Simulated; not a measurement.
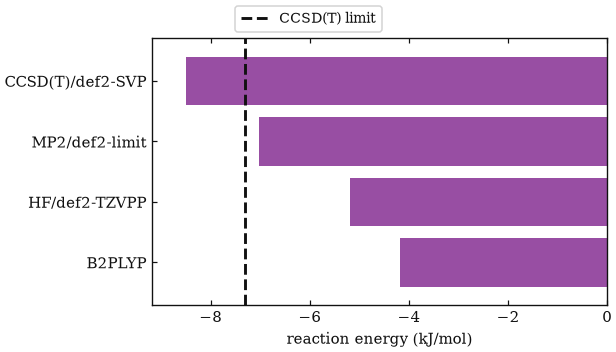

Electronic reaction energy of Si₂HCl₂F₃ (F[Si](F)(F)[SiH](Cl)Cl) + SiH₂BrCl (Cl[SiH2]Br) → Si₂H₃Cl₃ (Cl[SiH2][SiH](Cl)Cl) + SiBrF₃ (F[Si](F)(F)Br) (SMILES in brackets) at several levels (functionals in def2-TZVPP unless a basis is named), isolated molecules at PBE0-D4 triple-zeta geometries, minima by their frequencies, no zero-point or thermal terms. The line is frozen-core CCSD(T) at the basis limit (MP2 extrapolated from triple and quadruple zeta, plus CCSD(T) less MP2 in a smaller set). B2PLYP holds a correlation term that converges slowly with the basis, so part of the distance to the limit is basis error. No dispersion term is added to B2PLYP. The distance of CCSD(T)/def2-SVP to the limit includes basis error.

> Which level comes closest to the line (CCSD(T) limit), and which misses most?

Closest MP2/def2-limit (−7.0 kJ/mol), against −7.3 kJ/mol; farthest B2PLYP (−4.2 kJ/mol).

> What do zero-point energy and temperature add?

Zero-point change −0.8 kJ/mol; at 298.15 K and 1 bar the CCSD(T) limit plus thermal terms gives an enthalpy of reaction of −8.3 and a free energy of −4.7 kJ/mol (harmonic PBE0-D4 modes, ideal gas).

Known limits of this run: no scalar relativity up to krypton; outer-core shells are correlated without core-valence functions, which makes the correlated values less sure; one conformer of each flexible molecule.
